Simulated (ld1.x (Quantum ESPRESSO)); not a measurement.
# Pseudopotential generation for Tb: TM, PBEsol

Aim: build the potential from the settings below, then test how well it stands in for the atom: other configurations, scattering, ghost states and the plane-wave cutoff that it needs.

Program: ld1.x (Quantum ESPRESSO) 7.5. Reference atom: PBEsol, scalar-relativistic, spherical and spin-unpolarised. All values are calculated.

### 1 Starting point

The settings as typed:

* element: terbium (Tb, Z = 65)
* type: norm-conserving Troullier–Martins (Kleinman–Bylander form)
* frozen core: [Xe]
* valence charge: 11
* reference configuration: 4f9 5d0 6s1 6p1
* partial waves: 6p (bound): rc 4.00 bohr; 5d (bound, empty): rc 3.60 bohr; 4f (bound): rc 1.05 bohr; 6s (bound): rc 2.50 bohr
* local potential: the s channel
* core correction: a·sin(br)/r model core inside 1.05 bohr

An earlier all-electron run gives the scale for the radii.

All-electron outer shells of the reference configuration (PBEsol, scalar-relativistic, ld1.x):

```csv
shell,level (eV),outermost node (bohr),outermost maximum (bohr)
5s,-48.97,0.64,1.18
5p,-26.29,0.69,1.35
6s,-4.49,1.60,3.45
4f,-4.47,–,0.56
5d,-2.33,0.78,2.07
6p,-1.79,1.94,4.71
```

### 2 Generation

Contents of Tb.in:

```
 &input
   title='Tb', zed=65., rel=1, dft='PBESOL', iswitch=3,
   config='[Xe] 4f9 5d0 6s1 6p1',
   nld=4, rlderiv=4.35, eminld=-2.0, emaxld=5.0, deld=0.02
 /
 &inputp
   pseudotype=2, tm=.true., lloc=0,
   nlcc=.true., rcore=1.05,
   file_pseudopw='Tb.UPF', file_wfcaegen='ae.wfc', file_wfcncgen='nc.wfc', file_beta='beta', file_chi='chi'
 /
4
6P  2  1   1.00   0.00  4.00  4.00  0.0
5D  3  2   0.00   0.00  3.60  3.60  0.0
4F  4  3   9.00   0.00  1.05  1.05  0.0
6S  1  0   1.00   0.00  2.50  2.50  0.0
 &test
   configts(1)='4f9 5d0 6s1 6p1'
 /
```

On the command line:

```sh
$ ld1.x < Tb.in > Tb.out
```

What the program wrote to Tb.out (without the banner and most projector matrices):

```text
     Program LD1 v.7.5
     --------------------------- All-electron run ----------------------------

     Tb
     scalar relativistic calculation

     atomic number is 65.00
     dft =PBESOL   lsd =0 sic =0 latt =0  beta=0.20 tr2=1.0E-14
     Exchange-correlation= PBESOL
                           (   1   4  10   8   0   0   0)
     mesh =1263 r(mesh) =  99.54529 a.u. xmin = -7.00 dx = 0.01250
     1 Ry =  13.60569312 eV, c = 137.03599908

     n l     nl                  e(Ry)          e(Ha)          e(eV)
     1 0     1S 1( 2.00)     -3810.3382     -1905.1691    -51842.2926
     2 0     2S 1( 2.00)      -631.7385      -315.8693     -8595.2405
     2 1     2P 1( 6.00)      -561.4100      -280.7050     -7638.3724
     3 0     3S 1( 2.00)      -140.1772       -70.0886     -1907.2076
     3 1     3P 1( 6.00)      -118.4927       -59.2464     -1612.1754
     4 0     4S 1( 2.00)       -27.8245       -13.9123      -378.5719
     4 1     4P 1( 6.00)       -20.6856       -10.3428      -281.4416
     3 2     3D 1(10.00)       -90.2353       -45.1176     -1227.7136
     5 0     5S 1( 2.00)        -3.5995        -1.7997       -48.9736
     5 1     5P 1( 6.00)        -1.9323        -0.9661       -26.2902
     4 2     4D 1(10.00)       -10.8918        -5.4459      -148.1899
     4 3     4F 1( 9.00)        -0.3286        -0.1643        -4.4705
     5 2     5D 1( 0.00)        -0.1716        -0.0858        -2.3343
     6 0     6S 1( 1.00)        -0.3300        -0.1650        -4.4901
     6 1     6P 1( 1.00)        -0.1314        -0.0657        -1.7883

     final scf error:  6.3E-15 reached in  38 iterations

     Etot =  -23409.836245 Ry,  -11704.918123 Ha, -318507.048011 eV

     Ekin =   25196.337616 Ry,   12598.168808 Ha,  342813.637430 eV
     Encl =  -57214.401317 Ry,  -28607.200658 Ha, -778441.586533 eV
     Eh   =    9112.007303 Ry,    4556.003652 Ha,  123975.175101 eV
     Exc  =    -503.779848 Ry,    -251.889924 Ha,   -6854.274009 eV

     normalization and overlap integrals

     s(1S/1S) =  1.000000  <r> =   0.0215  <r2> =    0.0006  r(max) =   0.0136
     s(2S/2S) =  1.000000  <r> =   0.0915  <r2> =    0.0099  r(max) =   0.0772
     s(2P/2P) =  1.000000  <r> =   0.0809  <r2> =    0.0080  r(max) =   0.0632
     s(3S/3S) =  1.000000  <r> =   0.2395  <r2> =    0.0655  r(max) =   0.2205
     s(3P/3P) =  1.000000  <r> =   0.2382  <r2> =    0.0657  r(max) =   0.2150
     s(4S/4S) =  1.000000  <r> =   0.5416  <r2> =    0.3311  r(max) =   0.5031
     s(4P/4P) =  1.000000  <r> =   0.5738  <r2> =    0.3746  r(max) =   0.5289
     s(3D/3D) =  1.000000  <r> =   0.2166  <r2> =    0.0551  r(max) =   0.1761
     s(5S/5S) =  1.000000  <r> =   1.3260  <r2> =    1.9807  r(max) =   1.1772
     s(5P/5P) =  1.000000  <r> =   1.5696  <r2> =    2.8068  r(max) =   1.3507
     s(4D/4D) =  1.000000  <r> =   0.6240  <r2> =    0.4521  r(max) =   0.5491
     s(4F/4F) =  1.000000  <r> =   0.9052  <r2> =    1.1402  r(max) =   0.5561
     s(5D/5D) =  1.000000  <r> =   3.1514  <r2> =   12.5162  r(max) =   2.0660
     s(6S/6S) =  1.000000  <r> =   4.0674  <r2> =   18.8093  r(max) =   3.4491
     s(6P/6P) =  1.000000  <r> =   5.6370  <r2> =   36.3225  r(max) =   4.7144

     ------------------------ End of All-electron run ------------------------

     --------------------- Generating NC pseudopotential ---------------------

      Generating local pot.: lloc=0, matching radius rcloc =   2.5000

      Computing core charge for nlcc:

       r > 1.05 : true rho core
       r < 1.05 : rho core = a sin(br)/r    a=  12.45  b=   2.20

      Integrated core pseudo-charge :  13.22

      Wfc   6P  rcut= 3.958  Using Troullier-Martins method

      Wfc   5D  rcut= 3.581  Using Troullier-Martins method

      Wfc   4F  rcut= 1.052  Using Troullier-Martins method

     ------------------- End of pseudopotential generation -------------------

     [... the all-electron block is printed once more ...]


     Computing logarithmic derivative in   4.34655
     Computing logarithmic derivative in   4.34655
     Computing the partial wave expansion
       no projector for channel:   0
     R is outside the sphere for l=    1 j= 0.00
     R is outside the sphere for l=    2 j= 0.00
     R is outside the sphere for l=    3 j= 0.00

     ---------------------- Testing the pseudopotential ----------------------

     Tb
     scalar relativistic calculation

     atomic number is 65.00   valence charge is 11.00
     dft =PBESOL   lsd =0 sic =0 latt =0  beta=0.20 tr2=1.0E-14
     mesh =1263 r(mesh) =  99.54529 xmin = -7.00 dx = 0.01250

     n l     nl             e AE (Ry)        e PS (Ry)    De AE-PS (Ry)
     4 3     4F   1( 9.00)       -0.32858       -0.32852       -0.00006
     3 2     5D   1( 0.00)       -0.17156       -0.17156       -0.00000
     1 0     6S   1( 1.00)       -0.33002       -0.33002       -0.00000
     2 1     6P   1( 1.00)       -0.13144       -0.13144       -0.00000

     eps = 2.6E-15  iter = 14

     Etot =  -23409.836245 Ry,  -11704.918123 Ha, -318507.048011 eV
     Etotps =  -111.308795 Ry,     -55.654398 Ha,   -1514.433312 eV

     Ekin =     293.796521 Ry,     146.898260 Ha,    3997.305299 eV
     Encl =    -177.006502 Ry,     -88.503251 Ha,   -2408.296152 eV
     Ehrt =      92.791527 Ry,      46.395763 Ha,    1262.493037 eV
     Ecxc =     -39.845220 Ry,     -19.922610 Ha,    -542.121833 eV
     (Ecc =     -17.588567 Ry,      -8.794284 Ha,    -239.304649 eV)
     Epseu=    -281.045121 Ry,    -140.522560 Ha,   -3823.813664 eV

     ---------------------- End of pseudopotential test ----------------------
```

Wall time 3.2 s (1 thread of Neoverse-V2, shared host). (Generation and the later configuration tests together.)

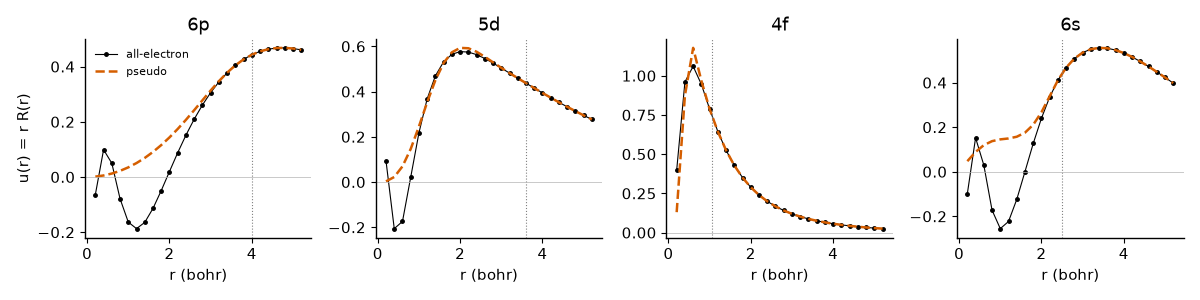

All-electron and pseudo partial waves (6p, 5d, 4f, 6s), with the matching radii dotted. The curves join 26 sampled radii, too few to resolve the innermost nodes.

### 3 Transferability test

Contents of Tb.test.in:

```
 &input
   title='Tb', zed=65., rel=1, dft='PBESOL', iswitch=2,
   config='[Xe] 4f9 5d0 6s1 6p1'
 /
 &test
   file_pseudo='Tb.UPF', nconf=8,
   configts(1)='4f9 5d0 6s1 6p1',
   configts(2)='4f9 5d0 6s2 6p0',
   configts(3)='4f9 5d0 6s1 6p0',
   configts(4)='4f9 5d0 6s0 6p0',
   configts(5)='4f9 5d1 6s1 6p0',
   configts(6)='4f8 5d1 6s2 6p0',
   configts(7)='4f9 5d0 6s1.5 6p0',
   configts(8)='4f8 5d1 6s1 6p0'
 /
```

On the command line:

```sh
$ ld1.x < Tb.test.in > Tb.test.out
```

Tb.test.out, the pseudopotential blocks, each with the warnings that came before it:

```text
     ---------------------- Testing the pseudopotential ----------------------

     Tb
     scalar relativistic calculation

     atomic number is 65.00   valence charge is 11.00
     dft =PBESOL   lsd =0 sic =0 latt =0  beta=0.20 tr2=1.0E-14
     mesh =1263 r(mesh) =  99.54529 xmin = -7.00 dx = 0.01250

     n l     nl             e AE (Ry)        e PS (Ry)    De AE-PS (Ry)
     4 3     4F   1( 9.00)       -0.32858       -0.32852       -0.00006
     3 2     5D   1( 0.00)       -0.17156       -0.17156       -0.00000
     1 0     6S   1( 1.00)       -0.33002       -0.33002       -0.00000
     2 1     6P   1( 1.00)       -0.13144       -0.13144       -0.00000

     eps = 8.1E-15  iter = 14

     Etot =  -23409.836245 Ry,  -11704.918123 Ha, -318507.048011 eV
     Etotps =  -111.308795 Ry,     -55.654398 Ha,   -1514.433312 eV

     Ekin =     293.796520 Ry,     146.898260 Ha,    3997.305293 eV
     Encl =    -177.006503 Ry,     -88.503251 Ha,   -2408.296156 eV
     Ehrt =      92.791527 Ry,      46.395764 Ha,    1262.493042 eV
     Ecxc =     -39.845220 Ry,     -19.922610 Ha,    -542.121833 eV
     (Ecc =     -17.588567 Ry,      -8.794284 Ha,    -239.304649 eV)
     Epseu=    -281.045120 Ry,    -140.522560 Ha,   -3823.813657 eV

     ---------------------- End of pseudopotential test ----------------------

     ---------------------- Testing the pseudopotential ----------------------

     Tb
     [...]
     n l     nl             e AE (Ry)        e PS (Ry)    De AE-PS (Ry)
     4 3     4F   1( 9.00)       -0.22576       -0.22005       -0.00571  !
     3 2     5D   1( 0.00)       -0.09690       -0.09550       -0.00140
     1 0     6S   1( 2.00)       -0.27360       -0.27354       -0.00005
     2 1     6P   1( 0.00)       -0.08480       -0.08551        0.00071

     eps = 1.6E-16  iter = 16

     Etot =  -23410.029872 Ry,  -11705.014936 Ha, -318509.682433 eV
     Etotps =  -111.502057 Ry,     -55.751028 Ha,   -1517.062770 eV
     dEtot_ae =      -0.193626 Ry
     dEtot_ps =      -0.193262 Ry,   Delta E=      -0.000365 Ry

     [...]
     ---------------------- End of pseudopotential test ----------------------

     ---------------------- Testing the pseudopotential ----------------------

     Tb
     [...]
     n l     nl             e AE (Ry)        e PS (Ry)    De AE-PS (Ry)
     4 3     4F   1( 9.00)       -0.69342       -0.68318       -0.01024  !
     3 2     5D   1( 0.00)       -0.51242       -0.51025       -0.00216
     1 0     6S   1( 1.00)       -0.64166       -0.64121       -0.00045
     2 1     6P   1( 0.00)       -0.39401       -0.39430        0.00028

     eps = 2.7E-16  iter = 14

     Etot =  -23409.575763 Ry,  -11704.787881 Ha, -318503.503969 eV
     Etotps =  -111.048157 Ry,     -55.524079 Ha,   -1510.887149 eV
     dEtot_ae =       0.260482 Ry
     dEtot_ps =       0.260638 Ry,   Delta E=      -0.000156 Ry

     [...]
     ---------------------- End of pseudopotential test ----------------------

     ---------------------- Testing the pseudopotential ----------------------

     Tb
     [...]
     n l     nl             e AE (Ry)        e PS (Ry)    De AE-PS (Ry)
     4 3     4F   1( 9.00)       -1.23856       -1.24306        0.00450
     3 2     5D   1( 0.00)       -0.99389       -0.99936        0.00547  !
     1 0     6S   1( 0.00)       -1.04021       -1.04767        0.00745  !
     2 1     6P   1( 0.00)       -0.72765       -0.73307        0.00542  !

     eps = 5.1E-15  iter =  8

     Etot =  -23408.736860 Ry,  -11704.368430 Ha, -318492.090118 eV
     Etotps =  -110.207076 Ry,     -55.103538 Ha,   -1499.443655 eV
     dEtot_ae =       1.099385 Ry
     dEtot_ps =       1.101719 Ry,   Delta E=      -0.002335 Ry

     [...]
     ---------------------- End of pseudopotential test ----------------------

     ---------------------- Testing the pseudopotential ----------------------

     Tb
     [...]
     n l     nl             e AE (Ry)        e PS (Ry)    De AE-PS (Ry)
     4 3     4F   1( 9.00)       -0.16653       -0.15443       -0.01211  !
     3 2     5D   1( 1.00)       -0.06920       -0.06815       -0.00105
     1 0     6S   1( 1.00)       -0.25536       -0.25662        0.00126
     2 1     6P   1( 0.00)       -0.08058       -0.08301        0.00243

     eps = 8.2E-15  iter = 17

     Etot =  -23409.847738 Ry,  -11704.923869 Ha, -318507.204377 eV
     Etotps =  -111.317896 Ry,     -55.658948 Ha,   -1514.557136 eV
     dEtot_ae =      -0.011493 Ry
     dEtot_ps =      -0.009101 Ry,   Delta E=      -0.002392 Ry

     [...]
     ---------------------- End of pseudopotential test ----------------------

     Warning: convergence not achieved
     Warning: n=1, l=0 expected 0 nodes, found 1
     Warning: n=2, l=1 expected 0 nodes, found 3
     Warning: n=3, l=2 expected 0 nodes, found 1
     ---------------------- Testing the pseudopotential ----------------------

     Tb
     [...]
     n l     nl             e AE (Ry)        e PS (Ry)    De AE-PS (Ry)
     4 3     4F   1( 8.00)       -0.66181       -0.66181        0.00000
     3 2     5D   1( 1.00)       -0.17974       -0.20526        0.02552  !
     1 0     6S   1( 2.00)       -0.30987       -0.00000       -0.30987  !
     2 1     6P   1( 0.00)       -0.09648       -0.09648        0.00000

     eps = 1.9E-01  iter =201

     Etot =  -23409.727137 Ry,  -11704.863568 Ha, -318505.563513 eV
     Etotps =   -28.407912 Ry,     -14.203956 Ha,    -386.509337 eV
     dEtot_ae =       0.109109 Ry
     dEtot_ps =      82.900883 Ry,   Delta E=     -82.791774 Ry

     [...]
     ---------------------- End of pseudopotential test ----------------------

     ---------------------- Testing the pseudopotential ----------------------

     Tb
     [...]
     n l     nl             e AE (Ry)        e PS (Ry)    De AE-PS (Ry)
     4 3     4F   1( 9.00)       -0.44870       -0.44004       -0.00866  !
     3 2     5D   1( 0.00)       -0.29494       -0.29287       -0.00207
     1 0     6S   1( 1.50)       -0.45264       -0.45217       -0.00047
     2 1     6P   1( 0.00)       -0.23376       -0.23424        0.00048

     eps = 5.4E-15  iter = 16

     Etot =  -23409.848906 Ry,  -11704.924453 Ha, -318507.220266 eV
     Etotps =  -111.321151 Ry,     -55.660575 Ha,   -1514.601414 eV
     dEtot_ae =      -0.012660 Ry
     dEtot_ps =      -0.012355 Ry,   Delta E=      -0.000305 Ry

     [...]
     ---------------------- End of pseudopotential test ----------------------

     ---------------------- Testing the pseudopotential ----------------------

     Tb
     [...]
     n l     nl             e AE (Ry)        e PS (Ry)    De AE-PS (Ry)
     4 3     4F   1( 8.00)       -1.13323       -1.33653        0.20331  !
     3 2     5D   1( 1.00)       -0.61526       -0.61169       -0.00356
     1 0     6S   1( 1.00)       -0.69272       -0.70072        0.00800  !
     2 1     6P   1( 0.00)       -0.42253       -0.40457       -0.01797  !

     eps = 5.4E-15  iter = 17

     Etot =  -23409.229536 Ry,  -11704.614768 Ha, -318498.793315 eV
     Etotps =  -110.601897 Ry,     -55.300949 Ha,   -1504.815475 eV
     dEtot_ae =       0.606709 Ry
     dEtot_ps =       0.706898 Ry,   Delta E=      -0.100189 Ry

     [...]
     ---------------------- End of pseudopotential test ----------------------
```

1 test gave no usable energy difference (4f8 5d1 6s2 6p0).

Excitation and ionisation energies from 4f9 5d0 6s1 6p1, with the error of the potential.

| valence configuration | charge | ΔE all-electron (eV) | error AE − PS (meV) |
| --- | --- | --- | --- |
| 4f9 5d0 6s2 6p0 | 0 | -2.634 | -5.0 |
| 4f9 5d0 6s1 6p0 | +1 | 3.544 | -2.1 |
| 4f9 5d0 6s0 6p0 | +2 | 14.958 | -32 |
| 4f9 5d1 6s1 6p0 | 0 | -0.156 | -33 |
| 4f9 5d0 6s1.5 6p0 | +0.5 | -0.172 | -4.1 |
| 4f8 5d1 6s1 6p0 | +1 | 8.255 | -1363 |

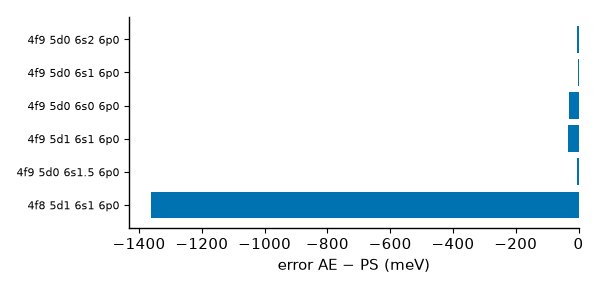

Error of the potential in each test configuration.

### 4 Logarithmic derivatives

Taken from the files of the generation run. The phase is arctan(r·u′/u) with u = r·R, unwrapped, with energies in Ry. A pole is an energy at which the radial function vanishes at the test radius. The pseudo phase is shifted by a multiple of π to meet the all-electron one at the reference energy. Levels narrower than the energy grid can be missing from the poles. The last column is the largest difference on the grid between −1 and +1 Ry.

| channel | radius (bohr) | reference (Ry) | poles AE | poles PS | window around the reference with phases within 0.05 rad (Ry) | largest difference near zero (rad) |
| --- | --- | --- | --- | --- | --- | --- |
| s | 4.35 | -0.33 | 0.20, 3.22 | 0.16, 1.12, 4.06 | below 0.4 | 2.552 |
| p | 4.35 | -0.13 | -1.93, 0.83, 4.08 | 0.77, 3.60 | -1.9 to 1.3 | 0.020 |
| d | 4.35 | -0.17 | -0.00, 2.08 | -0.00, 2.34 | below 0.6 | 0.340 |
| f | 4.35 | -0.33 | -0.33, 1.54, 4.07 | -0.33, 1.99 | below 0.3 | 0.395 |

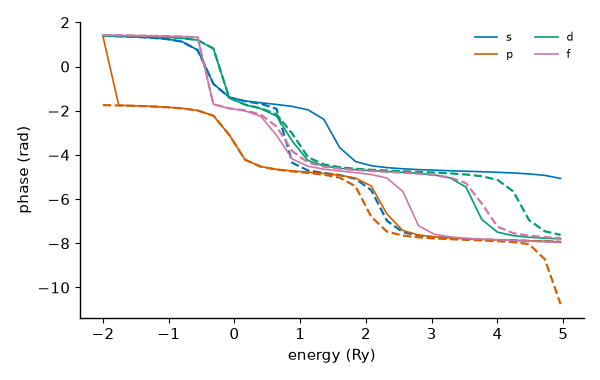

All-electron (solid) and pseudo (dashed) phases against energy.

### 5 Cutoff and ghost test in a Bessel basis

A separate test, outside the generator: the pseudo-atom's Hamiltonian at the reference potential is diagonalised in spherical Bessel functions j_l(qr) that vanish at 20 bohr, with q² up to the cutoff.

All-electron valence levels (Ry): 6p -0.1314, 5d -0.1716, 4f -0.3286, 6s -0.3300. The lowest levels of each channel (Ry) by cutoff; the last column sums, over occupied levels, occupation times the distance from the level at 400 Ry. A positive value at high cutoff is not a bound level.

```csv
cutoff (Ry),p #1,d #1,f #1,s #1,Σ f·Δε (mRy)
8,-0.1314,-0.1404,0.0750,-0.3216,3636.6
15,-0.1314,-0.1713,0.0750,-0.3286,3629.6
25,-0.1314,-0.1716,0.0750,-0.3297,3628.5
40,-0.1314,-0.1716,0.0750,-0.3299,3628.3
55,-0.1314,-0.1716,0.0750,-0.3300,3628.2
90,-0.1314,-0.1716,0.0749,-0.3300,3628.1
120,-0.1314,-0.1716,0.0749,-0.3300,3628.0
180,-0.1314,-0.1716,0.0707,-0.3300,3590.2
260,-0.1314,-0.1716,-0.3169,-0.3300,101.3
400,-0.1314,-0.1716,-0.3282,-0.3300,0.0
```

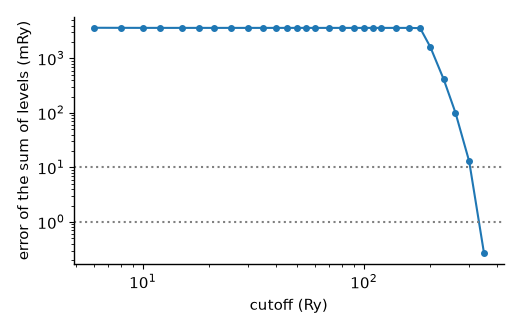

Occupation-weighted error of the valence levels against the cutoff; the dotted lines mark 10 and 1 mRy.

The sum stays within 10 mRy only somewhere over 300 Ry and within 1 mRy only somewhere over 300 Ry. The sum leaves out empty levels, which can need more. Ghost test: no level below the all-electron spectrum of its channel (p, d, f, s tested).

### 6 Summary of results

| quantity | value |
| --- | --- |
| cutoffs for 10 and 1 mRy, occupied levels | over 300 Ry and over 300 Ry |
| bound ghosts | none found |
| largest test error (AE − PS) | -1363 meV, for 4f8 5d1 6s1 6p0 (1 test unsolved) |
| largest phase difference near zero energy, channels read | 2.552 rad |

By total energies transferability is poor: the largest error is 1363 meV on 8.3 eV, for 4f8 5d1 6s1 6p0. Of the tests 1 gave no usable energy difference, which is a warning in itself. The potential is very hard: the looser tolerance needs over 300 Ry. The slowest occupied level is 4f: taken alone it needs over 300 Ry to come within 1 mRy, against 18 Ry for 6s. No bound ghost shows below the valence levels. Near zero energy the largest phase difference among the channels read is 2.55 rad, in the s channel. The pseudo curves have a pole with no partner nearby in the atom's: s at 1.12 Ry. At positive energy that is a spurious or a displaced resonance. All of this concerns the isolated atom, not yet a solid.
